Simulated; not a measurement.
# PtSe$_{2}$Cl (slab): what the fields show

Input file:

```
crystal:
  lattice:
    - [3.7062872665, 0.0, 0.0]
    - [-1.8531436332, 3.2097389265, 0.0]
    - [0.0, 0.0, 18.149925568]
  atoms:
    - { symbol: Pt, position: [0.0, 0.0, 0.2933875824] }
    - { symbol: Se, position: [0.3333333333, 0.6666666667, 0.3663885862] }
    - { symbol: Se, position: [0.6666666667, 0.3333333333, 0.2203865787] }
    - { symbol: Cl, position: [1.0, 1.0, 0.4333770906], spin: 1.0 }
basis:
  ecutwfc: 420
kpoints:
  mp_grid: { grid: [9, 9, 1] }
hamiltonian:
  xc: pbe
  pseudopotentials: { kind: paw, paw: { folder: soft_1 } }
  dispersion: d3bj
scf:
  occupations: { method: gaussian, width: 0.05 }
output:
  forces: true
  eigenvalues: true
  populations: true
  write_density: true
  write_potential: true
  elf: true
  volumetric_format: npy
magnetization:
  spin_polarized: true
relax:
  adjacent_minimum: "off"
  f_tol: 0.025
  max_steps: 16
  constraints: [{ sites: [0, 1, 2] }, { sites: [3], fix: xy }]
efield:
  axis: 3
  dipole_correction: true
  ramp_width: 0.04
```

Launched as:

```sh
dft run input.yaml --threads 1 --pin off --max-ram 3072MiB --backend cpu --events-out ev --progress --plain --runs-dir out
```

The fields are those of the relaxed geometry.

PAW files of the earlier set (soft_1); the program warned that a starting moment wasn't kept; spin-polarised, but the moments vanished.

Method: DFT PBE+D3(BJ), scalar-relativistic, plane waves, PAW.

In a PAW calculation such maps are meaningful between the atoms, not at the nuclei.

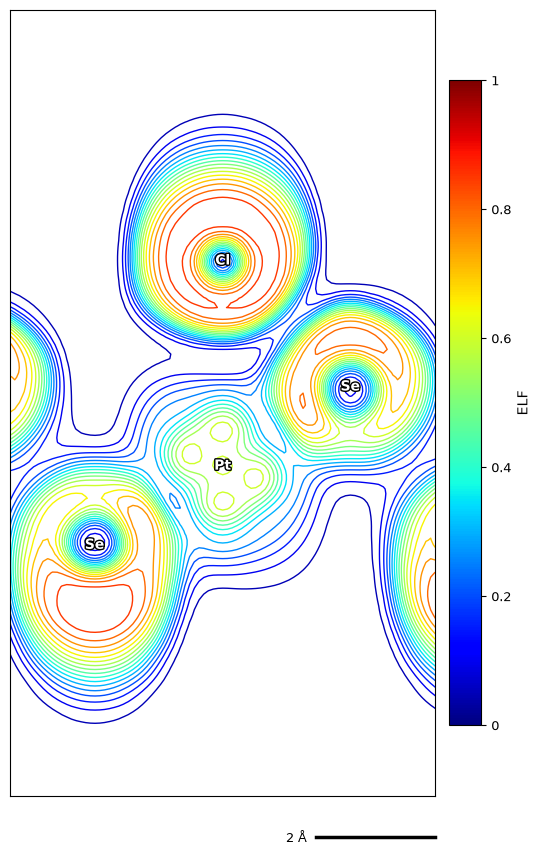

Figure 1. ELF on the (110) plane of the calculation cell, a cut from vacuum to vacuum.

Describe what can be read from this map.

The plane passes through Pt, Se and Cl nuclei.
Pt–Se (2.52 Å): the ELF is about 0.50 at the midpoint.
Se–Cl (3.01 Å): the ELF peaks at about 0.85 in the valence shell of Cl, 0.8 Å from its nucleus, and drops to about 0.20 between the two atoms.
Pt–Cl (3.44 Å): the ELF is about 0.05 at the midpoint: no shared electron pair shows on this line.
The features right at Pt lie inside the PAW spheres, where the map follows smoothed inner orbitals and isn't to be read closely.

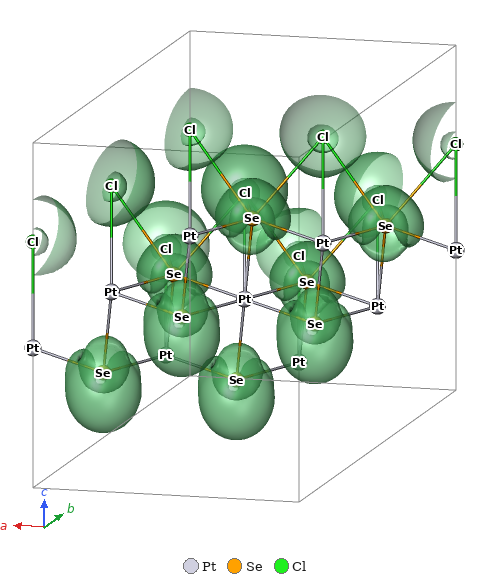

Figure 2. Isosurface of the ELF at 0.7 (green), seen at an oblique angle. Only the valence region is drawn (cores and ρ < 0.01 e/Å³ removed). Sticks mark near contacts.

Describe the localisation domains.

The ELF exceeds this value in one lobe on Se, pointing away from the bonds (lone pairs), one region wrapped around Cl (its valence shell) and one region wrapped around Se (its valence shell), counted in one cell of 4 atoms. Counts are for one cell; the picture repeats the cell along the surface.

Does the calculation make it a metal, or give it a gap?

It is gapless in this calculation (a metal or semimetal).

Cost: the PBE+D3(BJ) relaxation behind this (4 atoms in its input) took 5.4 min (wall time) on one thread of Arm Neoverse V1, with a peak memory of 0.51 GiB. The host was shared, and the program was a development build.
